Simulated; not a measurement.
# Chromium, simple cubic under r²SCAN: structure, energy and stiffness, part 2 of 2

The plan for chromium in the simple cubic structure: relax it, solve it on a dense k-mesh, switch on spin-orbit coupling, then scale the cell to 7 volumes from 88 to 112 % of the relaxed one and try a fit of the equation of state. The k-meshes are 13×13×13 for the relaxation; 22×22×22 for the dense run; 13×13×13 for spin-orbit coupling; 15×15×15 for the volumes.

DFT, r2SCAN, plane waves (500 eV) with PAW, scalar-relativistic. The steps go on from the part before.

## Step 5: The cell scaled to 88 % of its volume

This is Cr in the simple cubic structure; at room conditions it is bcc.

Input file input.yaml:

```yaml
crystal:
  lattice:
    - [2.220979044, 0.0, 0.0]
    - [0.0, 2.220979044, 0.0]
    - [0.0, 0.0, 2.220979044]
  atoms:
    - { symbol: Cr, position: [0.0, 0.0, 0.0] }
hamiltonian:
  xc: r2scan
  pseudopotentials:
    kind: paw
    paw:
      Cr: "pseudopotentials/Cr.paw"
basis:
  ecutwfc: 500
  fft_grid_basis: typed
kpoints:
  mp_grid: { grid: [15, 15, 15], shift: [0, 0, 0] }
magnetization:
  spin_polarized: false
scf:
  occupations: { method: fermi_dirac, width: 0.1 }
  lower_state_search: "off"
output:
  stress: true
```

Run with:

```sh
> dft run input.yaml --threads 1 --pin off --max-ram 3584MiB --backend cpu --events-out ev --progress --plain --runs-dir out
```

The log of the run, cut to the lines that bear on the results:

```text
[...]
Pseudopotentials: kind: paw
Pseudopotential: Cr, paw, valence charge 14, recommended cutoff 500 eV (meta_gga), <dir>
Functional definition: r2SCAN
[...]
Crystal: 1 atoms, lattice volume = 10.956 Å³
Basis set: ecut = 500 eV, 257 PW (Γ), exchange–correlation on 72×72×72 points (64 copies of the dense FFT grid, shifted against one another)
Bands: 11, of which v1, the nominal top of the filled ones, is band 7 counted from 1 (6 counted from 0)
Symmetry: 48 space group operations
Space group: Pm-3m (ITA 221), of the structure as read, at distance tolerance 2.2e-5 Å
k-points: 120 of 3375
[...]
SCF iter   1: F=-3381.204572 eV  HF=-3381.211811 eV  |F-HF|=7.24e-3  |Δ(HF+E_count)|=         —  Δρ=1.99e-2  dr2=2.59e-2  dr2_τ=1.72e-2  ethr=1.77e-3  ⟨swp⟩=4.1  Hψ=6516  notcnv=0
[...]
SCF iter   7: F=-3381.224169 eV  HF=-3381.224169 eV  |F-HF|=1.42e-9  |Δ(HF+E_count)|=   2.51e-8  Δρ=4.60e-6  dr2=1.99e-9  dr2_τ=5.79e-11  ethr=7.14e-10  ⟨swp⟩=4.0  Hψ=3796  notcnv=0
[...]
SCF converged after 7 iterations
Free energy (F): -3381.224169 eV
[...]
E sigma→0 (E₀):  -3381.203068 eV
Entropy (-TS):   -0.042202 eV (-42.202 meV/atom)
Fermi energy:    20.695411 eV
[...]
--- Stress (GPa, compression-positive) ---
       34.757987      -0.000000       0.000000
       -0.000000      34.757987       0.000000
        0.000000       0.000000      34.757987
  P = ⅓ Tr σ = 34.7580 GPa (347.580 kbar)
```

Run time: 4 s. Hardware: 1 thread of Intel Xeon Platinum 8259CL at 2.50GHz (Skylake/Cascade Lake), shared host; peak memory 0.49 GiB.

## Step 6: The cell scaled to 92 % of its volume

input.yaml: that of step 5 with these lines changed.

```diff
@@ -2,5 +2,5 @@
   lattice:
-    - [2.220979044, 0.0, 0.0]
-    - [0.0, 2.220979044, 0.0]
-    - [0.0, 0.0, 2.220979044]
+    - [2.2541328728, 0.0, 0.0]
+    - [0.0, 2.2541328728, 0.0]
+    - [0.0, 0.0, 2.2541328728]
   atoms:
```

Run with:

```sh
> dft run input.yaml --threads 1 --pin off --max-ram 3584MiB --backend cpu --events-out ev --progress --plain --runs-dir out
```

The log of the run, cut to the lines that bear on the results:

```text
[...]
[... 3 set-up lines as earlier in the session ...]
[...]
Crystal: 1 atoms, lattice volume = 11.454 Å³
Basis set: ecut = 500 eV, 257 PW (Γ), exchange–correlation on 72×72×72 points (64 copies of the dense FFT grid, shifted against one another)
Bands: 11, of which v1, the nominal top of the filled ones, is band 7 counted from 1 (6 counted from 0)
[... 2 set-up lines as earlier in the session ...]
k-points: 120 of 3375
[...]
SCF iter   1: F=-3381.291234 eV  HF=-3381.299979 eV  |F-HF|=8.74e-3  |Δ(HF+E_count)|=         —  Δρ=1.99e-2  dr2=2.59e-2  dr2_τ=1.61e-2  ethr=1.77e-3  ⟨swp⟩=4.0  Hψ=6470  notcnv=0
[...]
SCF iter   6: F=-3381.310560 eV  HF=-3381.310560 eV  |F-HF|=1.34e-9  |Δ(HF+E_count)|=   4.26e-8  Δρ=6.79e-6  dr2=3.74e-9  dr2_τ=1.48e-10  ethr=2.08e-10  ⟨swp⟩=1.9  Hψ=4273  notcnv=0
[...]
SCF converged after 6 iterations
Free energy (F): -3381.310560 eV
[...]
E sigma→0 (E₀):  -3381.289226 eV
Entropy (-TS):   -0.042668 eV (-42.668 meV/atom)
Fermi energy:    19.658184 eV
[...]
--- Stress (GPa, compression-positive) ---
       21.284759       0.000000       0.000000
       -0.000000      21.284759       0.000000
        0.000000       0.000000      21.284759
  P = ⅓ Tr σ = 21.2848 GPa (212.848 kbar)
```

Wall time 4.7 s (1 thread of Intel Xeon Platinum 8259CL at 2.50GHz (Skylake/Cascade Lake), shared host); peak memory 0.5 GiB.

## Step 7: The cell scaled to 96 % of its volume

input.yaml: that of step 6 with these lines changed.

```diff
@@ -2,5 +2,5 @@
   lattice:
-    - [2.2541328728, 0.0, 0.0]
-    - [0.0, 2.2541328728, 0.0]
-    - [0.0, 0.0, 2.2541328728]
+    - [2.2863391222, 0.0, 0.0]
+    - [0.0, 2.2863391222, 0.0]
+    - [0.0, 0.0, 2.2863391222]
   atoms:
```

Run with:

```sh
> dft run input.yaml --threads 1 --pin off --max-ram 3584MiB --backend cpu --events-out ev --progress --plain --runs-dir out
```

The log of the run, cut to the lines that bear on the results:

```text
[...]
[... 3 set-up lines as earlier in the session ...]
[...]
Crystal: 1 atoms, lattice volume = 11.951 Å³
Basis set: ecut = 500 eV, 305 PW (Γ), exchange–correlation on 72×72×72 points (64 copies of the dense FFT grid, shifted against one another)
Bands: 11, of which v1, the nominal top of the filled ones, is band 7 counted from 1 (6 counted from 0)
[... 2 set-up lines as earlier in the session ...]
k-points: 120 of 3375
[...]
SCF iter   1: F=-3381.339809 eV  HF=-3381.349378 eV  |F-HF|=9.57e-3  |Δ(HF+E_count)|=         —  Δρ=2.00e-2  dr2=2.62e-2  dr2_τ=1.56e-2  ethr=1.77e-3  ⟨swp⟩=3.9  Hψ=6417  notcnv=0
[...]
SCF iter   6: F=-3381.359001 eV  HF=-3381.359001 eV  |F-HF|=7.58e-10  |Δ(HF+E_count)|=   8.73e-8  Δρ=5.18e-6  dr2=2.31e-9  dr2_τ=9.53e-11  ethr=3.87e-10  ⟨swp⟩=1.8  Hψ=4348  notcnv=0
[...]
SCF converged after 6 iterations
Free energy (F): -3381.359001 eV
[...]
E sigma→0 (E₀):  -3381.337830 eV
Entropy (-TS):   -0.042343 eV (-42.343 meV/atom)
Fermi energy:    18.705117 eV
[...]
--- Stress (GPa, compression-positive) ---
       10.246211      -0.000000       0.000000
        0.000000      10.246211       0.000000
        0.000000       0.000000      10.246211
  P = ⅓ Tr σ = 10.2462 GPa (102.462 kbar)
```

Wall time 4.6 s (1 thread of Intel Xeon Platinum 8259CL at 2.50GHz (Skylake/Cascade Lake), shared host); peak memory 0.5 GiB.

## Step 8: The cell scaled to 100 % of its volume

input.yaml: that of step 7 with these lines changed.

```diff
@@ -2,5 +2,5 @@
   lattice:
-    - [2.2863391222, 0.0, 0.0]
-    - [0.0, 2.2863391222, 0.0]
-    - [0.0, 0.0, 2.2863391222]
+    - [2.3176627286, 0.0, 0.0]
+    - [0.0, 2.3176627286, 0.0]
+    - [0.0, 0.0, 2.3176627286]
   atoms:
```

Run with:

```sh
> dft run input.yaml --threads 1 --pin off --max-ram 3584MiB --backend cpu --events-out ev --progress --plain --runs-dir out
```

The log of the run, cut to the lines that bear on the results:

```text
[...]
[... 3 set-up lines as earlier in the session ...]
[...]
Crystal: 1 atoms, lattice volume = 12.449 Å³
Basis set: ecut = 500 eV, 305 PW (Γ), exchange–correlation on 72×72×72 points (64 copies of the dense FFT grid, shifted against one another)
Bands: 11, of which v1, the nominal top of the filled ones, is band 7 counted from 1 (6 counted from 0)
[... 2 set-up lines as earlier in the session ...]
k-points: 120 of 3375
[...]
SCF iter   1: F=-3381.356951 eV  HF=-3381.367197 eV  |F-HF|=1.02e-2  |Δ(HF+E_count)|=         —  Δρ=2.02e-2  dr2=2.69e-2  dr2_τ=1.55e-2  ethr=1.77e-3  ⟨swp⟩=4.0  Hψ=6418  notcnv=0
[...]
SCF iter   6: F=-3381.376287 eV  HF=-3381.376287 eV  |F-HF|=7.65e-10  |Δ(HF+E_count)|=   1.13e-7  Δρ=5.12e-6  dr2=2.49e-9  dr2_τ=9.25e-11  ethr=5.28e-10  ⟨swp⟩=2.0  Hψ=4452  notcnv=0
[...]
SCF converged after 6 iterations
Free energy (F): -3381.376287 eV
[...]
E sigma→0 (E₀):  -3381.355433 eV
Entropy (-TS):   -0.041709 eV (-41.709 meV/atom)
Fermi energy:    17.827040 eV
[...]
--- Stress (GPa, compression-positive) ---
        1.173878       0.000000       0.000000
        0.000000       1.173878       0.000000
        0.000000       0.000000       1.173878
  P = ⅓ Tr σ = 1.1739 GPa (11.739 kbar)
```

It took 4.8 s on 1 thread of Intel Xeon Platinum 8259CL at 2.50GHz (Skylake/Cascade Lake), shared host; peak memory 0.49 GiB.

## Step 9: The cell scaled to 104 % of its volume

input.yaml: that of step 8 with these lines changed.

```diff
@@ -2,5 +2,5 @@
   lattice:
-    - [2.3176627286, 0.0, 0.0]
-    - [0.0, 2.3176627286, 0.0]
-    - [0.0, 0.0, 2.3176627286]
+    - [2.3481617884, 0.0, 0.0]
+    - [0.0, 2.3481617884, 0.0]
+    - [0.0, 0.0, 2.3481617884]
   atoms:
```

Run with:

```sh
> dft run input.yaml --threads 1 --pin off --max-ram 3584MiB --backend cpu --events-out ev --progress --plain --runs-dir out
```

The log of the run, cut to the lines that bear on the results:

```text
[...]
[... 3 set-up lines as earlier in the session ...]
[...]
Crystal: 1 atoms, lattice volume = 12.947 Å³
Basis set: ecut = 500 eV, 341 PW (Γ), exchange–correlation on 72×72×72 points (64 copies of the dense FFT grid, shifted against one another)
Bands: 11, of which v1, the nominal top of the filled ones, is band 7 counted from 1 (6 counted from 0)
[... 2 set-up lines as earlier in the session ...]
k-points: 120 of 3375
[...]
SCF iter   1: F=-3381.348093 eV  HF=-3381.359312 eV  |F-HF|=1.12e-2  |Δ(HF+E_count)|=         —  Δρ=2.05e-2  dr2=2.81e-2  dr2_τ=1.56e-2  ethr=1.77e-3  ⟨swp⟩=3.9  Hψ=6364  notcnv=0
[...]
SCF iter   6: F=-3381.367973 eV  HF=-3381.367973 eV  |F-HF|=1.62e-9  |Δ(HF+E_count)|=   1.85e-7  Δρ=5.97e-6  dr2=3.55e-9  dr2_τ=1.26e-10  ethr=7.14e-10  ⟨swp⟩=4.0  Hψ=3888  notcnv=0
[...]
SCF converged after 6 iterations
Free energy (F): -3381.367973 eV
[...]
E sigma→0 (E₀):  -3381.347393 eV
Entropy (-TS):   -0.041159 eV (-41.159 meV/atom)
Fermi energy:    17.015412 eV
[...]
--- Stress (GPa, compression-positive) ---
       -6.280594       0.000000       0.000000
        0.000000      -6.280594       0.000000
        0.000000       0.000000      -6.280594
  P = ⅓ Tr σ = -6.2806 GPa (-62.806 kbar)
```

Run time: 3.7 s. Hardware: 1 thread of Intel Xeon Platinum 8259CL at 2.50GHz (Skylake/Cascade Lake), shared host; peak memory 0.49 GiB.

## Step 10: The cell scaled to 108 % of its volume

input.yaml: that of step 9 with these lines changed.

```diff
@@ -2,5 +2,5 @@
   lattice:
-    - [2.3481617884, 0.0, 0.0]
-    - [0.0, 2.3481617884, 0.0]
-    - [0.0, 0.0, 2.3481617884]
+    - [2.3778885111, 0.0, 0.0]
+    - [0.0, 2.3778885111, 0.0]
+    - [0.0, 0.0, 2.3778885111]
   atoms:
```

Run with:

```sh
> dft run input.yaml --threads 1 --pin off --max-ram 3584MiB --backend cpu --events-out ev --progress --plain --runs-dir out
```

The log of the run, cut to the lines that bear on the results:

```text
[...]
[... 3 set-up lines as earlier in the session ...]
[...]
Crystal: 1 atoms, lattice volume = 13.445 Å³
Basis set: ecut = 500 eV, 341 PW (Γ), exchange–correlation on 72×72×72 points (64 copies of the dense FFT grid, shifted against one another)
Bands: 11, of which v1, the nominal top of the filled ones, is band 7 counted from 1 (6 counted from 0)
[... 1 set-up line as earlier in the session ...]
Space group: Pm-3m (ITA 221), of the structure as read, at distance tolerance 2.4e-5 Å
k-points: 120 of 3375
[...]
SCF iter   1: F=-3381.317984 eV  HF=-3381.330320 eV  |F-HF|=1.23e-2  |Δ(HF+E_count)|=         —  Δρ=2.08e-2  dr2=2.96e-2  dr2_τ=1.60e-2  ethr=1.77e-3  ⟨swp⟩=3.8  Hψ=6343  notcnv=0
[...]
SCF iter   6: F=-3381.338633 eV  HF=-3381.338633 eV  |F-HF|=2.33e-9  |Δ(HF+E_count)|=   2.06e-7  Δρ=6.83e-6  dr2=4.75e-9  dr2_τ=1.60e-10  ethr=7.14e-10  ⟨swp⟩=4.0  Hψ=3888  notcnv=0
[...]
SCF converged after 6 iterations
Free energy (F): -3381.338633 eV
[...]
E sigma→0 (E₀):  -3381.318194 eV
Entropy (-TS):   -0.040879 eV (-40.879 meV/atom)
Fermi energy:    16.262551 eV
[...]
--- Stress (GPa, compression-positive) ---
      -12.395284      -0.000000       0.000000
        0.000000     -12.395284       0.000000
        0.000000       0.000000     -12.395284
  P = ⅓ Tr σ = -12.3953 GPa (-123.953 kbar)
```

Wall time 4.9 s (1 thread of Intel Xeon Platinum 8259CL at 2.50GHz (Skylake/Cascade Lake), shared host); peak memory 0.5 GiB.

## Step 11: The cell scaled to 112 % of its volume

input.yaml: that of step 10 with these lines changed.

```diff
@@ -2,5 +2,5 @@
   lattice:
-    - [2.3778885111, 0.0, 0.0]
-    - [0.0, 2.3778885111, 0.0]
-    - [0.0, 0.0, 2.3778885111]
+    - [2.4068900097, 0.0, 0.0]
+    - [0.0, 2.4068900097, 0.0]
+    - [0.0, 0.0, 2.4068900097]
   atoms:
@@ -25 +25,5 @@
   stress: true
+  write_density: true
+  write_potential: true
+  elf: true
+  volumetric_format: npy
```

Run with:

```sh
> dft run input.yaml --threads 1 --pin off --max-ram 3584MiB --backend cpu --events-out ev --progress --plain --runs-dir out
```

The log of the run, cut to the lines that bear on the results:

```text
[...]
[... 3 set-up lines as earlier in the session ...]
[...]
Crystal: 1 atoms, lattice volume = 13.943 Å³
Basis set: ecut = 500 eV, 365 PW (Γ), exchange–correlation on 72×72×72 points (64 copies of the dense FFT grid, shifted against one another)
Bands: 11, of which v1, the nominal top of the filled ones, is band 7 counted from 1 (6 counted from 0)
[... 2 set-up lines as earlier in the session ...]
k-points: 120 of 3375
[...]
SCF iter   1: F=-3381.270699 eV  HF=-3381.283758 eV  |F-HF|=1.31e-2  |Δ(HF+E_count)|=         —  Δρ=2.09e-2  dr2=3.10e-2  dr2_τ=1.65e-2  ethr=1.77e-3  ⟨swp⟩=3.9  Hψ=6361  notcnv=0
[...]
SCF iter   6: F=-3381.292068 eV  HF=-3381.292068 eV  |F-HF|=3.86e-9  |Δ(HF+E_count)|=   1.51e-7  Δρ=8.26e-6  dr2=7.64e-9  dr2_τ=2.52e-10  ethr=7.14e-10  ⟨swp⟩=8.2  Hψ=8093  notcnv=0
[...]
SCF converged after 6 iterations
Free energy (F): -3381.292068 eV
[...]
E sigma→0 (E₀):  -3381.271612 eV
Entropy (-TS):   -0.040912 eV (-40.912 meV/atom)
Fermi energy:    15.561842 eV
[...]
--- Stress (GPa, compression-positive) ---
      -17.396295       0.000000       0.000000
       -0.000000     -17.396295       0.000000
        0.000000      -0.000000     -17.396295
  P = ⅓ Tr σ = -17.3963 GPa (-173.963 kbar)
--- Band table (eV; the first three rows and the last of 120) ---
  k-point 0: bands = ["-59.0306", "-28.6721", "-28.6721", "-28.6721", "8.0005", "12.3874", "12.3874", "17.9970", "17.9970", "17.9970", "35.1247"]
[...]
```

It took 5 s on 1 thread of Intel Xeon Platinum 8259CL at 2.50GHz (Skylake/Cascade Lake), shared host; peak memory 0.51 GiB.

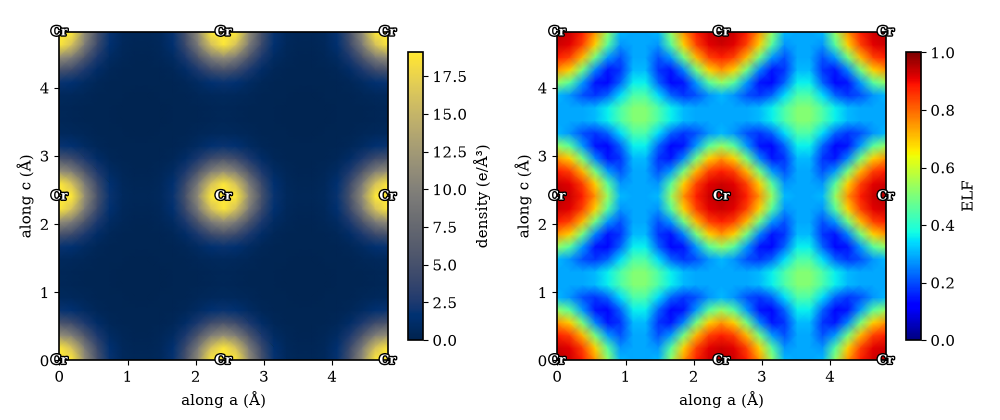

Density (left) and ELF (right) in a lattice plane of the grid's cell (edges 2.41 and 2.41 Å, at 0.000 of the third edge), which holds Cr. Only atoms in the plane are labelled; the density scale stops at 19.08 e/Å³. Both are smooth fields of the valence electrons: close to the nuclei they are not physical.

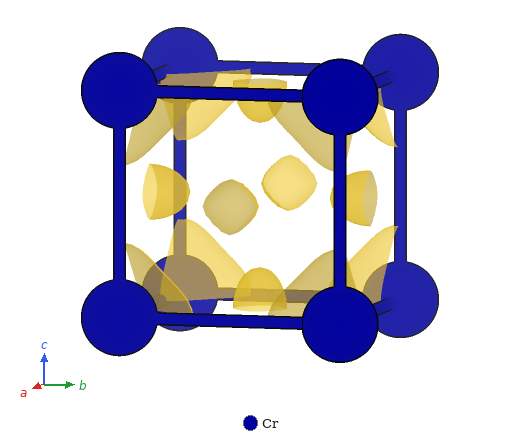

Surface of ELF = 0.45, drawn in one cell.

Maxima of ELF outside the ion cores: 0.51 between the atoms, 1.6 Å from Cr.

## Step 12: The equation of state

All volumes keep the relaxed shape and fractional coordinates.

| V (Å³/atom) | E − E₀ (meV/atom) | P from the stress (GPa) | P from the fit (GPa) |
| --- | --- | --- | --- |
| 10.956 | 152.6 | 34.76 | 34.63 |
| 11.454 | 66.5 | 21.28 | 21.28 |
| 11.951 | 17.9 | 10.25 | 10.32 |
| 12.449 | 0.3 | 1.17 | 1.28 |
| 12.947 | 8.3 | -6.28 | -6.19 |
| 13.445 | 37.5 | -12.40 | -12.37 |
| 13.943 | 84.1 | -17.40 | -17.49 |

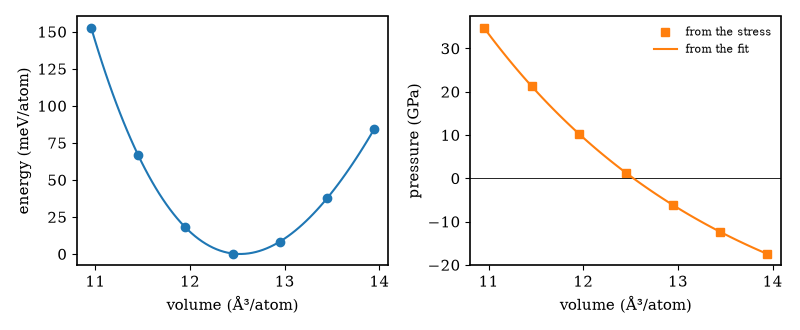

Energy and pressure against volume; the lines are the Birch-Murnaghan fit.

Fit (Birch-Murnaghan, third order): V₀ = 12.528 Å³/atom, B₀ = 200 GPa, B₀′ = 3.8, largest residual 0.05 meV/atom.

## Step 13: Results

The summary covers parts 1 to 2.

```
                          quantity                         value
    space group (spins left aside)               Pm-3m (No. 221)
                 conventional cell                   a = 2.318 Å
                            volume                12.449 Å³/atom
                 shortest distance                       2.318 Å
                   gap on the mesh  none (levels filled in part)
relative to bcc, antiferromagnetic                +1356 meV/atom
                       V₀, B₀, B₀′  12.528 Å³/atom, 200 GPa, 3.8
```

In words: From the guessed start the volume shrank by 3.9 % in 5 steps. Against the reference form of chromium (bcc, antiferromagnetic, computed apart with the same settings) it stands 1356 meV/atom higher; part of this is magnetic energy, as this run has no moments. No gap shows: it is a metal or semimetal at this level. The total energy of the spin-orbit run lies +1.00 eV/atom from the scalar one, but the two kinds of run don't share a zero of energy: only differences within one kind count. B₀ comes out at 200 GPa. Relaxation kept the symmetry; phonons were not checked.
